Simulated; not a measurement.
# Eu3MgAl8Si8 (Eu on 75 % of the Mg sites, one arrangement): unfolded bands

Wanted: the spectral function A(k,E) of Eu3MgAl8Si8 (Eu on 75 % of the Mg sites, one arrangement) along the parent's path. Spin–orbit coupling is left out of the bands unless a step names it.

Main program and level: unnamed code; DFT, PBE+U, plane-wave PAW, default files, scalar-relativistic.

The structure was built from a prototype and need not be the compound's stable phase.

## (1) Set-up

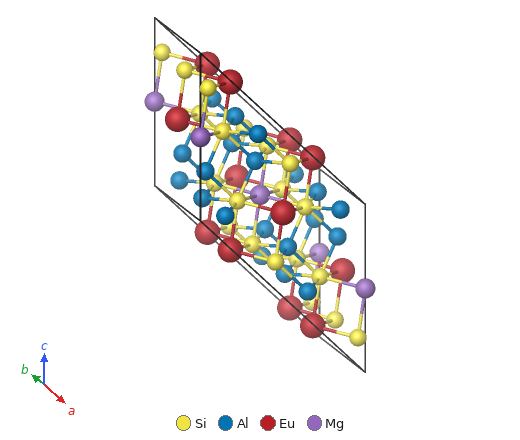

Start, viewed slightly off an axis; silicon yellow, aluminium blue, europium red, magnesium purple. This picture shows the conventional cell, with its axes. Some periodic images of atoms are drawn too.

## (2) Relaxing the atoms

Atoms near a foreign or missing neighbour move off the ideal sites, so they are relaxed first.

input.yaml reads:

```yaml
crystal:
  lattice:
    - [-4.1565941409, 0.0, 7.11411575]
    - [-4.1565941409, 0.0, -7.11411575]
    - [4.1565941409, -7.1994322385, 0.0]
  atoms:
    - { symbol: Si, position: [0.5448341667, 0.7884991667, 0.3333333334] }
    - { symbol: Si, position: [0.5448341667, 0.7884991667, 0.8333333334] }
    - { symbol: Si, position: [0.0448341667, 0.2884991667, 0.3333333334] }
    - { symbol: Si, position: [0.0448341667, 0.2884991667, 0.8333333334] }
    - { symbol: Si, position: [0.4551658334, 0.2115008334, 0.1666666667] }
    - { symbol: Si, position: [0.4551658334, 0.2115008334, 0.6666666666] }
    - { symbol: Si, position: [0.9551658334, 0.7115008334, 0.1666666667] }
    - { symbol: Si, position: [0.9551658334, 0.7115008334, 0.6666666666] }
    - { symbol: Al, position: [0.3493156666, 0.9840176667, 0.3333333334] }
    - { symbol: Al, position: [0.3493156666, 0.9840176667, 0.8333333334] }
    - { symbol: Al, position: [0.8493156667, 0.4840176666, 0.3333333334] }
    - { symbol: Al, position: [0.8493156667, 0.4840176666, 0.8333333334] }
    - { symbol: Al, position: [0.6506843334, 0.0159823334, 0.1666666667] }
    - { symbol: Al, position: [0.6506843334, 0.0159823334, 0.6666666666] }
    - { symbol: Al, position: [0.1506843334, 0.5159823334, 0.1666666667] }
    - { symbol: Al, position: [0.1506843334, 0.5159823334, 0.6666666666] }
    - { symbol: Eu, position: [0.5, 0.5, 0.5], spin: 7.0 }
    - { symbol: Eu, position: [0.5, 0.5, 0.0], spin: 7.0 }
    - { symbol: Mg, position: [0.0, 0.0, 0.5] }
    - { symbol: Eu, position: [0.0, 0.0, 0.0], spin: 7.0 }
magnetization:
  spin_polarized: true
kpoints:
  mp_grid: { grid: [6, 6, 6] }
scf:
  occupations: { method: fermi_dirac, width: 0.05 }
  n_extra_bands: 22
hamiltonian:
  xc: pbe
  pseudopotentials: { kind: paw }
  hubbard: [{ species: Eu, l: f, u_eff: 6 }]
output:
  forces: true
relax:
  f_tol: 0.04
  max_steps: 40
```

The run is started by

```
$ dft run input.yaml --threads 4 --pin off --max-ram 12288MiB --backend cpu --events-out ev --progress --plain --runs-dir out
```

Numbers of over 12 decimals in the logs are rounded to 6 here.

The log of the run:

```text
Warning: the band count 81 (scf.n_extra_bands) hosts the net moment |M| = 21.0000 μB (N_el = 117) but caps the reachable moment at 2·n_bands − N_el = 45.0000 μB, below the 89 bands that the automatic rule leaves for it — a moment growing past the seed, or the majority channel's smearing tail, pins there with fewer empty majority states than that count leaves; raise or omit scf.n_extra_bands unless the cap is intended
Si: projections on atomic orbitals take those of the free atom [Ne] 3s2 3p2, of charge +0.00 (hamiltonian.pseudopotentials.projection_atoms); the dataset's partial waves leave at most 6.1e-8 of an orbital's norm unspanned inside its sphere
Al: projections on atomic orbitals take those of the free atom [Ne] 3s2 3p1, of charge +0.00 (hamiltonian.pseudopotentials.projection_atoms); the dataset's partial waves leave at most 3.3e-8 of an orbital's norm unspanned inside its sphere
Eu: projections on atomic orbitals take those of the free atom [Kr 4d10] 4f7 5s2 5p6 5d0 6s2, of charge +0.00 (hamiltonian.pseudopotentials.projection_atoms); the dataset's partial waves leave at most 1.0e-3 of an orbital's norm unspanned inside its sphere
Mg: projections on atomic orbitals take those of the free atom [He] 2s2 2p6 3s2, of charge +0.00 (hamiltonian.pseudopotentials.projection_atoms); the dataset's partial waves leave at most 2.0e-8 of an orbital's norm unspanned inside its sphere
scf.n_extra_bands = 22 over 59 filled bands (N_el = 117.0): the run solves 81 bands
Engine: dft, x86_64-unknown-linux-gnu
Pseudopotentials: kind: paw
Pseudopotential: Si, paw, valence charge 4, recommended cutoff 420 eV (normal), Si.paw
Pseudopotential: Al, paw, valence charge 3, recommended cutoff 420 eV (normal), Al.paw
Pseudopotential: Eu, paw, valence charge 17, recommended cutoff 420 eV (normal), Eu.paw
Pseudopotential: Mg, paw, valence charge 10, recommended cutoff 420 eV (normal), Mg.paw
Functional definition: PBE
  parameter kappa = 0.804
  parameter beta = 0.066725
  exchange = pbe_x(kappa = kappa, mu = beta*pi^2/3)
  correlation = pbe_c(beta = beta)
Crystal: 20 atoms, lattice volume = 425.782 Å³
Basis set: ecut = 420 eV, 8271 PW (Γ), exchange–correlation on 120×120×120 points (8 copies of the dense FFT grid, shifted against one another)
Bands: 81, of which v1, the nominal top of the filled ones, is band 59 counted from 1 (58 counted from 0)
Symmetry: 4 space group operations
Space group: C2/m (ITA 12), of the structure as read, at distance tolerance 7.5e-5 Å
Magnetic group: BNS 12.58 (UNI 65), of the structure as read, at distance tolerance 7.5e-5 Å
k-points: 68 of 216
Non-local potential: Si, projectors of the file, l = 0: 2, l = 1: 2, l = 2: 2
Non-local potential: Al, projectors of the file, l = 0: 2, l = 1: 2, l = 2: 1
Non-local potential: Eu, projectors of the file, l = 0: 3, l = 1: 2, l = 2: 2, l = 3: 3
Non-local potential: Mg, projectors of the file, l = 0: 3, l = 1: 2, l = 2: 1
PAW form: soft (Blöchl's): semilocal exchange-correlation on the pseudo side does not see the compensation charge
PAW one-centre angular grid: Si, 110 points (default); XC on 64 Gauss nodes
PAW one-centre angular grid: Al, 110 points (default); XC on 64 Gauss nodes
PAW one-centre angular grid: Eu, 590 points (default); XC on 64 Gauss nodes
PAW one-centre angular grid: Mg, 110 points (default); XC on 64 Gauss nodes
Initial density: superposition of atomic densities (chi_scale 0.1, normalization cell, long waves kept (reshape's long-wave potential 0.05 eV rms))
Starting moments: Σ|m| = 21 μB on 3 of 20 sites
Initial wavefunctions: pseudopotential atomic-orbital guess
Functional: x = pbe(κ = 0.804, μ = 0.219515), c = pbe(β = 0.066725)
SCF iter   1: F=—  HF=-37608.926409 eV  |F-HF|=—  |Δ(HF+E_count)|=         —  Δρ=1.67e-1 (↑1.67e-1 ↓1.32e-1)  dr2=1.66e1  dr2_m=8.60e1  M=21.254 μB ∫|m|=22.841 μB  β_m=1.00  ethr=3.10e-3  ⟨swp⟩=10.6  Hψ=58787  notcnv=0  defer=1
preconditioner: auto → Kerker (q_TF=auto, 2.200 Å⁻¹)  [metal: Δε(μ)=0.001 eV  Ē_g=6.921 eV  σ=0.050 eV  W_gap=0.00  n_scr=70 (ndim 8)  ℏωp=16.6 eV  f_vac=0.000  D(μ)=2.24/eV (n_scr^D=4)]
spin=Collinear: Kerker preconditioning applied to the charge; magnetization (m = ρ↑ − ρ↓) channel mixes plain (no charge-response kernel on spin).
SCF iter   2: F=—  HF=-37588.711446 eV  |F-HF|=—  |Δ(HF+E_count)|=    2.02e1  Δρ=2.80e-2 (↑2.80e-2 ↓1.74e-2)  dr2=7.15e0  dr2_m=1.31e0  M=21.047 μB ∫|m|=22.195 μB  β_m=1.00  ethr=3.10e-3  ⟨swp⟩=4.9  Hψ=30073  notcnv=0  defer=659
SCF iter   3: F=—  HF=-37595.027144 eV  |F-HF|=—  |Δ(HF+E_count)|=    6.32e0  Δρ=6.99e-3 (↑6.99e-3 ↓6.10e-3)  dr2=1.43e0  dr2_m=1.17e-2  M=21.006 μB ∫|m|=21.882 μB  β_m=1.00  ethr=3.10e-3  ⟨swp⟩=5.1  Hψ=23505  notcnv=0  defer=669
SCF iter   4: F=—  HF=-37603.793902 eV  |F-HF|=—  |Δ(HF+E_count)|=    8.77e0  Δρ=2.86e-3 (↑2.15e-3 ↓2.86e-3)  dr2=1.17e-1  dr2_m=8.79e-3  M=21.018 μB ∫|m|=21.808 μB  β_m=0.30  ethr=1.22e-3  ⟨swp⟩=5.0  Hψ=24965  notcnv=0  defer=670
SCF iter   5: F=—  HF=-37608.751253 eV  |F-HF|=—  |Δ(HF+E_count)|=    4.96e0  Δρ=3.56e-3 (↑2.20e-3 ↓3.56e-3)  dr2=6.54e-2  dr2_m=2.42e-2  M=21.011 μB ∫|m|=21.767 μB  β_m=0.30  ethr=1.00e-4  ⟨swp⟩=3.8  Hψ=22798  notcnv=0  defer=659
SCF iter   6: F=—  HF=-37610.913374 eV  |F-HF|=—  |Δ(HF+E_count)|=    2.16e0  Δρ=5.88e-3 (↑5.88e-3 ↓2.50e-3)  dr2=5.71e-2  dr2_m=6.60e-2  M=20.982 μB ∫|m|=21.695 μB  β_m=0.30  ethr=5.59e-5  ⟨swp⟩=4.8  Hψ=24372  notcnv=0  defer=652
SCF iter   7: F=—  HF=-37611.977089 eV  |F-HF|=—  |Δ(HF+E_count)|=    1.06e0  Δρ=2.62e-3 (↑1.91e-3 ↓2.62e-3)  dr2=5.93e-3  dr2_m=1.91e-2  M=21.000 μB ∫|m|=21.724 μB  β_m=1.00  ethr=4.88e-5  ⟨swp⟩=2.7  Hψ=21725  notcnv=0  defer=640
SCF iter   8: F=—  HF=-37612.534993 eV  |F-HF|=—  |Δ(HF+E_count)|=   5.58e-1  Δρ=6.84e-4 (↑6.60e-4 ↓6.84e-4)  dr2=5.97e-4  dr2_m=1.65e-3  M=21.002 μB ∫|m|=21.713 μB  β_m=0.30  ethr=5.07e-6  ⟨swp⟩=2.2  Hψ=20724  notcnv=0  defer=637
SCF iter   9: F=—  HF=-37612.743121 eV  |F-HF|=—  |Δ(HF+E_count)|=   2.08e-1  Δρ=7.37e-4 (↑4.51e-4 ↓7.37e-4)  dr2=1.41e-3  dr2_m=1.12e-3  M=21.005 μB ∫|m|=21.715 μB  β_m=1.00  ethr=5.10e-7  ⟨swp⟩=2.6  Hψ=18969  notcnv=0  defer=635
SCF iter  10: F=—  HF=-37612.846948 eV  |F-HF|=—  |Δ(HF+E_count)|=   1.04e-1  Δρ=5.05e-4 (↑5.05e-4 ↓1.90e-4)  dr2=3.26e-4  dr2_m=4.66e-4  M=21.003 μB ∫|m|=21.709 μB  β_m=0.30  ethr=5.10e-7  ⟨swp⟩=2.2  Hψ=19576  notcnv=0  defer=635
Mixer restart at iter 10: flushing history
[...]
SCF iter   9: F=—  HF=-37613.640547 eV  |F-HF|=—  |Δ(HF+E_count)|=   2.10e-1  Δρ=7.26e-4 (↑4.63e-4 ↓7.26e-4)  dr2=1.01e-3  dr2_m=1.18e-3  M=21.021 μB ∫|m|=21.700 μB  β_m=1.00  ethr=3.20e-7  ⟨swp⟩=2.9  Hψ=23222  notcnv=0  defer=678
SCF iter  10: F=—  HF=-37613.746365 eV  |F-HF|=—  |Δ(HF+E_count)|=   1.06e-1  Δρ=5.00e-4 (↑5.00e-4 ↓1.92e-4)  dr2=3.12e-4  dr2_m=4.60e-4  M=21.020 μB ∫|m|=21.695 μB  β_m=0.30  ethr=3.20e-7  ⟨swp⟩=3.3  Hψ=23199  notcnv=0  defer=678
Mixer restart at iter 10: flushing history
spin-set hold released at iteration 10 (settled: charge residual and site-moment steps within their bounds): the magnetisation degrees of freedom join the quasi-Newton model from the next iteration; the mixer history was flushed
SCF iter  11: F=—  HF=-37613.793657 eV  |F-HF|=—  |Δ(HF+E_count)|=   4.73e-2  Δρ=2.59e-4 (↑1.99e-4 ↓2.59e-4)  dr2=5.35e-5  dr2_m=2.03e-4  M=21.021 μB ∫|m|=21.697 μB  β_m=0.65  ethr=2.67e-7  ⟨swp⟩=2.0  Hψ=17752  notcnv=0  defer=678
SCF iter  12: F=—  HF=-37613.843319 eV  |F-HF|=—  |Δ(HF+E_count)|=   4.97e-2  Δρ=1.08e-3 (↑1.08e-3 ↓1.06e-4)  dr2=3.41e-3  dr2_m=1.34e-3  M=21.017 μB ∫|m|=21.685 μB  β_m=0.50  ethr=4.57e-8  ⟨swp⟩=3.8  Hψ=31278  notcnv=0  defer=678
SCF iter  13: F=—  HF=-37613.841762 eV  |F-HF|=—  |Δ(HF+E_count)|=   1.56e-3  Δρ=1.97e-4 (↑1.97e-4 ↓1.25e-4)  dr2=1.72e-5  dr2_m=1.01e-4  M=21.021 μB ∫|m|=21.693 μB  β_m=0.75  ethr=4.57e-8  ⟨swp⟩=3.5  Hψ=26281  notcnv=0  defer=678
SCF iter  14: F=—  HF=-37613.841815 eV  |F-HF|=—  |Δ(HF+E_count)|=   5.37e-5  Δρ=6.26e-5 (↑6.26e-5 ↓2.66e-5)  dr2=5.26e-6  dr2_m=7.60e-6  M=21.021 μB ∫|m|=21.693 μB  β_m=0.87  ethr=1.47e-8  ⟨swp⟩=2.1  Hψ=17158  notcnv=0  defer=676
SCF iter  15: F=—  HF=-37613.841816 eV  |F-HF|=—  |Δ(HF+E_count)|=   1.22e-6  Δρ=1.36e-5 (↑1.36e-5 ↓1.96e-6)  dr2=8.48e-7  dr2_m=1.70e-7  M=21.021 μB ∫|m|=21.694 μB  β_m=0.65  ethr=4.50e-9  ⟨swp⟩=2.0  Hψ=15681  notcnv=0  defer=676
SCF iter  16: F=—  HF=-37613.841816 eV  |F-HF|=—  |Δ(HF+E_count)|=   3.26e-7  Δρ=2.03e-6 (↑2.03e-6 ↓1.81e-6)  dr2=1.20e-7  dr2_m=5.41e-9  M=21.021 μB ∫|m|=21.694 μB  β_m=0.82  ethr=7.24e-10  ⟨swp⟩=2.0  Hψ=17321  notcnv=0  defer=676
SCF iter  17: F=-37613.841816 eV  HF=-37613.841816 eV  |F-HF|=1.01e-8  |Δ(HF+E_count)|=   3.28e-8  Δρ=7.95e-7 (↑7.05e-7 ↓7.95e-7)  dr2=3.36e-8  dr2_m=1.69e-10  M=21.021 μB ∫|m|=21.694 μB  ethr=8.55e-11  ⟨swp⟩=2.9  Hψ=22385  notcnv=0
SCF 1 converged in 17 iterations: F = -37613.841816 eV  dr2 = 3.36e-8
WARN: a single-point calculation of the run's input, under the relaxation's own `scf.mixing.negative_modes` where the relaxation goes by `scf.lower_state_search: light` itself or types `scf.max_iter`, was made at the relaxed geometry, from the atoms, in 17 SCF iterations in all. It converged -0.0 meV from the relaxation's final energy, with moments (-0.02, -0.03, -0.02, -0.01, -0.03, -0.02, -0.01, -0.02, -0.01, -0.01 [...]
SCF converged after 7 iterations
Magnetization: 21.0213 μB (69.0107 up, 47.9893 down)
Absolute magnetization: 21.6951 μB (∫|ρ↑−ρ↓|, with the PAW one-centre terms)
Spin contamination: 0.1255 ħ² per cell (⟨S²⟩ above its minimum at these occupations)
Per-site moments (μB) at R_I (Å): [(-0.017891, 1.030168), (-0.025592, 1.035702), (-0.017891, 1.030168), (-0.014044, 1.030483), (-0.025592, 1.035702), (-0.017891, 1.030168), (-0.014044, 1.030483), (-0.017891, 1.030168), (-0.00603547, 1.030483), (-0.00735867, 1.030168), (-0.00603547, 1.030483), (-0.00370027, 1.050245), (-0.00735867, 1.030168), (-0.00603547, 1.030483), (-0.00370027, 1.050245), (-0.00603547, 1.030483), (6.859702, 1.258452), (6.866586, 1.260510), (-0.00782934, 1.227019), (6.866586, 1.260510)]
Free energy (F): -37613.841816 eV
Harris-Foulkes:  -37613.841816 eV  (|F-HF|=2.63e-8)
Internal energy: -37613.819220 eV  (E = F + TS)
E sigma→0 (E₀):  -37613.830518 eV
Entropy (-TS):   -0.022596 eV (-1.130 meV/atom)
Fermi energy:    7.628717 eV
--- Per-component energies (eV) ---
  E_band       = -385.757068
  E_kinetic    = 1633.272441
  E_local      = -9977.865412  (includes V_loc(G=0)·N_el)
  E_nonlocal   = 1817.615416
  E_hartree    = 4103.176455
  E_xc         = -1318.800416
  E_vxc        = -1250.173326  (∫ρ·V_xc dr)
  E_hubbard    = 0.563176  (on-site DFT+U / exact-exchange correction)
  E_vhub       = -61.523406  (the Hubbard potential's part of the band-sum identity)
  E_paw        = -27304.067840  (= ΣΔE_a)
  E_vpaw       = -753.426799  (= ΣTr[D̂ρ^β])
  E_aug_tail   = 0.000034  (compensation charges beyond the density's cutoff)
  E_ewald      = -6567.713072
  E_smearing   = -0.022596  (= −TS)
  E_closure    = 0.000000  (closes the sum)
  Σ components = -37613.841816   (vs F -37613.841816, Δ=0.00e0)
--- Forces (eV/Å), atoms counted from 1 ---
  atom   1  Si     0.00193536     0.00270813    -0.00212911
  atom   2  Si     0.00000000    -0.00401962     0.00557905
  atom   3  Si    -0.00193536     0.00270813    -0.00212911
  atom   4  Si     0.00000000    -0.00786032     0.00192038
  atom   5  Si     0.00000000     0.00401962    -0.00557905
  atom   6  Si    -0.00193536    -0.00270813     0.00212911
  atom   7  Si     0.00000000     0.00786032    -0.00192038
  atom   8  Si     0.00193536    -0.00270813     0.00212911
  atom   9  Al    -0.00265465    -0.01029881     0.00823167
  atom  10  Al     0.00000000     0.00954964    -0.00034124
  atom  11  Al     0.00265465    -0.01029881     0.00823167
  atom  12  Al     0.00000000     0.01957591    -0.00073027
  atom  13  Al     0.00000000    -0.00954964     0.00034124
  atom  14  Al     0.00265465     0.01029881    -0.00823167
  atom  15  Al     0.00000000    -0.01957591     0.00073027
  atom  16  Al    -0.00265465     0.01029881    -0.00823167
  atom  17  Eu     0.00000000     0.00000000     0.00000000
  atom  18  Eu     0.00000000     0.00000000     0.00000000
  atom  19  Mg     0.00000000     0.00000000     0.00000000
  atom  20  Eu     0.00000000     0.00000000     0.00000000
  max |Σ_I F_I| component: 3.47e-18 eV/Å
--- Band table (eV; the first three rows and the last of 136) ---
  k-point 0 ↑: bands = [... 55 lower, 5.8237, 5.8329, 5.8751, 5.9890, 6.2369, 6.2927, 6.4451, 6.7541, ... 18 higher]
  k-point 1 ↑: bands = [... 55 lower, 5.8232, 5.8426, 5.8476, 5.9843, 6.0150, 6.2158, 6.4507, 6.4572, ... 18 higher]
  k-point 2 ↑: bands = [... 55 lower, 5.8170, 5.8542, 5.8813, 5.9747, 6.0268, 6.0458, 6.1573, 6.4275, ... 18 higher]
  k-point 67 ↓: bands = [... 55 lower, 10.1258, 10.1490, 10.2380, 10.4868, 10.5107, 10.6393, 10.7718, 10.9514, ... 18 higher]
--- Relaxed structure (4 steps of the walk, 4 accepted, 0 SCFs on fresh bases) ---
  F+E_penalty+E_count = -37613.84181615 eV   max|allowed force component| = 1.958e-2 eV/Å
  atoms:
    - { symbol: Si, position: [0.546205, 0.805433, 0.338350] }
    - { symbol: Si, position: [0.532864, 0.800242, 0.833107] }
    - { symbol: Si, position: [0.032917, 0.292146, 0.338350] }
    - { symbol: Si, position: [0.026961, 0.299699, 0.826660] }
    - { symbol: Si, position: [0.467136, 0.199758, 0.166893] }
    - { symbol: Si, position: [0.453795, 0.194567, 0.661650] }
    - { symbol: Si, position: [0.973039, 0.700301, 0.173340] }
    - { symbol: Si, position: [0.967083, 0.707854, 0.661650] }
    - { symbol: Al, position: [0.356122, 0.980854, 0.334104] }
    - { symbol: Al, position: [0.351507, 0.981660, 0.833167] }
    - { symbol: Al, position: [0.853250, 0.477982, 0.334104] }
    - { symbol: Al, position: [0.845254, 0.485141, 0.830395] }
    - { symbol: Al, position: [0.648493, 0.018340, 0.166833] }
    - { symbol: Al, position: [0.643878, 0.019146, 0.665896] }
    - { symbol: Al, position: [0.154746, 0.514859, 0.169605] }
    - { symbol: Al, position: [0.146750, 0.522018, 0.665896] }
    - { symbol: Eu, position: [0.5, 0.5, 0.500000] }
    - { symbol: Eu, position: [0.5, 0.5, -1.387929376291837e-17] }
    - { symbol: Mg, position: [-2.9985143666888734e-17, -2.552600756436909e-17, 0.500000] }
    - { symbol: Eu, position: [-3.972178869655113e-18, 4.8695723286453315e-19, -1.387929376291837e-17] }
```

The job ended after 3.6 min (4 threads of AMD EPYC 9R45, shared host; peak memory 4.9 GiB).

The steps of the relaxation:

| step | energy less that of the first step (eV) | largest force component (eV/Å) |
| --- | --- | --- |
| 1 | 0.0000 | 1.3083 |
| 2 | -0.8629 | 0.2535 |
| 3 | -0.8986 | 0.0499 |
| 4 | -0.9007 | 0.0196 |
| 4 | -0.9007 | 0.0196 |

The run keeps the 4 symmetry operations that it works with, so distortions that break them were not tested.

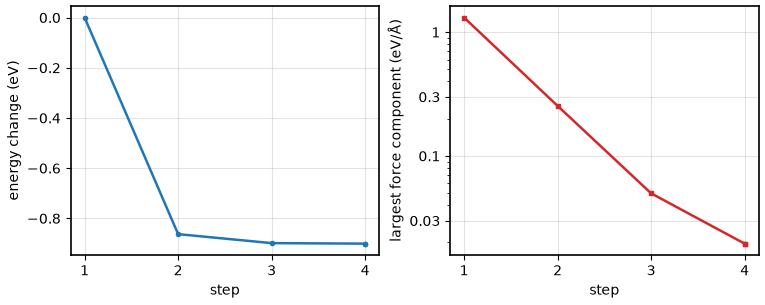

Energy and largest force along the relaxation.

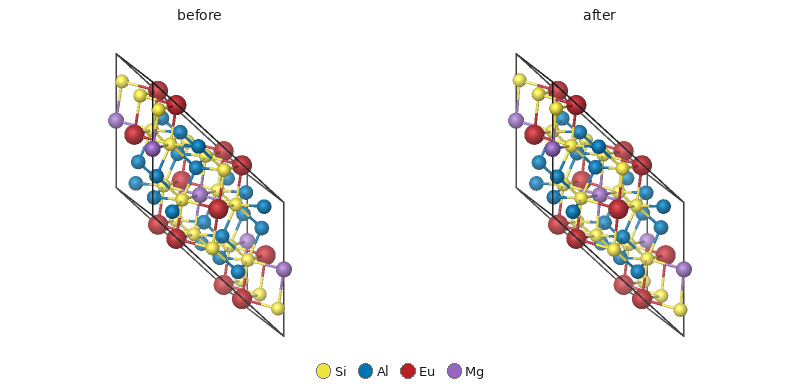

Before and after, at one scale.

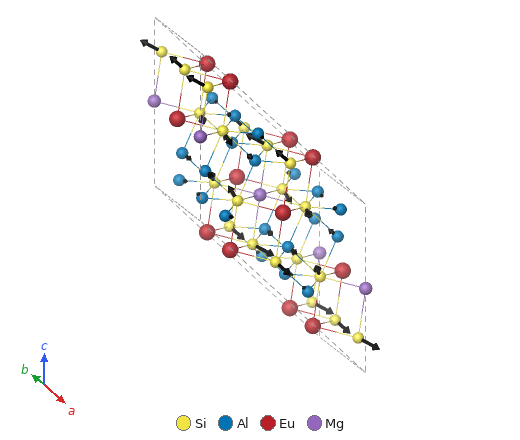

Displacements in the relaxation, exaggerated; the longest in the cell stands for 0.21 Å. Some periodic images of atoms are drawn too.

The atoms that moved most (Å):

| atom | dx | dy | dz | length |
| --- | --- | --- | --- | --- |
| Si4 | 0.000 | 0.048 | -0.207 | 0.212 |
| Si7 | 0.000 | -0.048 | 0.207 | 0.212 |
| Si2 | 0.000 | 0.002 | -0.169 | 0.169 |
| Si5 | 0.000 | -0.002 | 0.169 | 0.169 |
| Si6 | 0.055 | 0.036 | 0.111 | 0.129 |
| Si3 | 0.055 | -0.036 | -0.111 | 0.129 |
| Si1 | -0.055 | -0.036 | -0.111 | 0.129 |
| Si8 | -0.055 | 0.036 | 0.111 | 0.129 |

Numbers from this step:

```yaml
free_energy: -37613.8418 eV
energy_at_zero_smearing: -37613.8305 eV
smearing_term_ts: 0.02260 eV
fermi_energy: 7.629 eV
magnetization: 21.02 μB
absolute_magnetization: 21.70 μB
symmetry_operations: 4
```

The relaxation ends 45 meV an atom lower, with a largest force component of 0.020 eV/Å.

(Continued in part 2 of 3.)

[Logs are printed without paths, hosts, clocks, repeated set-up lines and the standing remarks that a program may print on its own settings, such as how far it seeks lower states.]

[Hosts, paths, dates, database ids (printed as entryN), source tags and the programs' standing remarks are cut or masked in the printed files.]

[Maps of the electrostatic potential energy from the program leave out the sawtooth potential of an applied field or a dipole correction, so their vacuum need not be flat; work functions include it.]
